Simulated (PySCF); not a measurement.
# C3H6O3 (1,3,5-trioxane) at 3 levels

Aim: a comparison of 3 runs (B2PLYP/def2-SVP, CAM-B3LYP/def2-SVP, wB97M-V/def2-SVP) of C3H6O3 (1,3,5-trioxane). 

Program for the calculation: PySCF 2.14.0.

## Step 1: Starting point

C3H6O3 has 12 atoms, charge 0, and is taken as a singlet. SMILES: `C1OCOCO1`. The shape is that of a PBE0-D4/def2-TZVP optimisation. The six-membered ring is boat-like, not the chair, which as a rule lies lower.

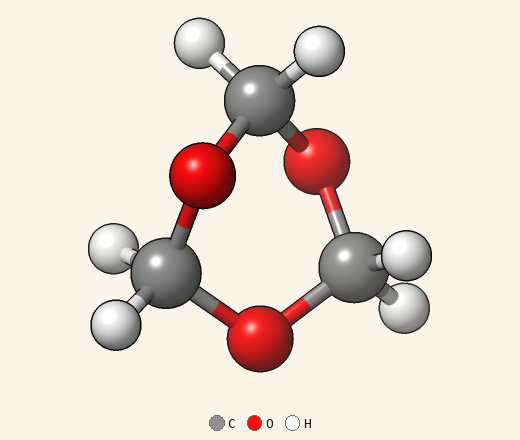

Viewed from a chosen angle; carbon grey, oxygen red, hydrogen white.

## Step 2: A single-point energy at B2PLYP/def2-SVP (run 1)

File mol.xyz:

```xyz
12
C3H6O3
C     -0.908600    -0.603100     0.776800
O      0.282700    -0.252400     1.436900
C      1.174400     0.367100     0.543000
O      1.015900    -0.147200    -0.747600
C     -0.237900     0.214400    -1.266900
O     -1.194600     0.309800    -0.243100
H     -0.823100    -1.619600     0.365200
H     -1.720800    -0.556600     1.501700
H      2.189000     0.139800     0.869000
H      1.009000     1.454600     0.542700
H     -0.501500    -0.561900    -1.995500
H     -0.207400     1.199600    -1.748200
```

File run.py:

```python
# C1OCOCO1
from pyscf import gto, dft, mp

system = gto.Mole()
system.atom = 'mol.xyz'
system.spin = 0
system.verbose = 3
system.max_memory = 1860
system.basis = 'def2-svp'
system.build()

calc0 = dft.RKS(system, xc='0.53*HF + 0.47*B88, 0.73*LYP')
calc0.grids.level = 5
calc0.conv_tol = 1e-10
calc0.kernel()
if not calc0.converged:
    calc0 = calc0.newton().run(calc0.mo_coeff, calc0.mo_occ)

pt = mp.MP2(calc0, frozen=6).run()
energy = calc0.e_tot + 0.27 * pt.e_corr
print('PT2 part  %.8f' % (0.27 * pt.e_corr))
print('E = %.10f Eh' % energy)
```

Started as:

```bash
OMP_NUM_THREADS=1 python run.py
```

Standard output:

```text
converged SCF energy = -342.660521662033
E(RMP2) = -343.81148860068  E_corr = -1.15096693864699
E(SCS-RMP2) = -343.786103416423  E_corr = -1.12558175439075
PT2 part  -0.31076107
E = -342.9712827355 Eh
```

Run time: 38 s. Hardware: 1 thread of Intel Xeon at 2.70GHz, shared host; peak memory 0.63 GiB.

## Step 3: The energy at CAM-B3LYP/def2-SVP (run 2)

File start.xyz:

```xyz
12

C     -0.908600    -0.603100     0.776800
O      0.282700    -0.252400     1.436900
C      1.174400     0.367100     0.543000
O      1.015900    -0.147200    -0.747600
C     -0.237900     0.214400    -1.266900
O     -1.194600     0.309800    -0.243100
H     -0.823100    -1.619600     0.365200
H     -1.720800    -0.556600     1.501700
H      2.189000     0.139800     0.869000
H      1.009000     1.454600     0.542700
H     -0.501500    -0.561900    -1.995500
H     -0.207400     1.199600    -1.748200
```

File input.py:

```python
from pyscf import gto, dft

mol = gto.M(
    atom='start.xyz',
    verbose=4,
    spin=0,
    max_memory=1860,
    basis='def2-svp',
)

mf = dft.RKS(mol, xc='cam-b3lyp')
mf.grids.level = 5
mf.conv_tol = 1e-10
mf.kernel()
if not mf.converged:
    mf = mf.newton().run(mf.mo_coeff, mf.mo_occ)

e_tot = mf.e_tot
print('Final energy', e_tot)
```

Started as:

```bash
OMP_NUM_THREADS=1 python input.py
```

Standard output:

```text
PySCF version 2.14.0

[... 80 lines left out ...]
converged SCF energy = -343.168179395425
Final energy -343.16817939542466
```

Run time: 57 s. Hardware: 1 thread of Intel Xeon at 2.70GHz, shared host; peak memory 0.62 GiB.

## Step 4: The energy at wB97M-V/def2-SVP (run 3)

File run.py:

```python
# C1OCOCO1
from pyscf import gto, dft

mol = gto.Mole()
mol.atom = '''
C       -0.908600      -0.603100       0.776800
O        0.282700      -0.252400       1.436900
C        1.174400       0.367100       0.543000
O        1.015900      -0.147200      -0.747600
C       -0.237900       0.214400      -1.266900
O       -1.194600       0.309800      -0.243100
H       -0.823100      -1.619600       0.365200
H       -1.720800      -0.556600       1.501700
H        2.189000       0.139800       0.869000
H        1.009000       1.454600       0.542700
H       -0.501500      -0.561900      -1.995500
H       -0.207400       1.199600      -1.748200
'''
mol.max_memory = 1860
mol.basis = 'def2-svp'
mol.verbose = 3
mol.build()

mf = dft.RKS(mol, xc='wb97m-v')
mf.nlcgrids.level = 1
mf.grids.level = 5
mf.conv_tol = 1e-10
mf.kernel()
if not mf.converged:
    mf = mf.newton().run(mf.mo_coeff, mf.mo_occ)

energy = mf.e_tot
print('Final energy', energy)
```

Started as:

```bash
OMP_NUM_THREADS=1 python run.py
```

Standard output:

```text
converged SCF energy = -343.180130010031
Final energy -343.18013001003135
```

It took 3.7 min on 1 thread of Intel Xeon at 2.70GHz, shared host; peak memory 0.68 GiB.

## Step 5: Overview of the runs

```csv
run,level,frozen core orbitals,nlc grid,energy (Eh),dipole moment (D),HOMO energy (eV),LUMO energy (eV),wall time
1,B2PLYP/def2-SVP,6,–,-342.971283,0.83,-9.02,3.06,38 s
2,CAM-B3LYP/def2-SVP,–,–,-343.168179,0.79,-8.89,2.92,57 s
3,wB97M-V/def2-SVP,–,1,-343.180130,0.78,-9.87,3.73,3.7 min
```

## Step 6: Outcome

```
            quantity          value
 run 3: total energy  -343.18013 Eh
run 3: dipole moment         0.78 D
  run 3: HOMO energy       -9.87 eV
  run 3: LUMO energy        3.73 eV
run 3: HOMO–LUMO gap       13.60 eV
```

**Reading.** The dipole moment (its size) runs from 0.78 D (wB97M-V/def2-SVP) to 0.83 D (B2PLYP/def2-SVP). A double hybrid's value is that of its SCF part. The HOMO–LUMO gap runs from 11.81 eV (CAM-B3LYP/def2-SVP) to 13.60 eV (wB97M-V/def2-SVP). Totals of different functionals can't be ranked against each other. All runs together took 5.3 min, the longest 3.7 min.
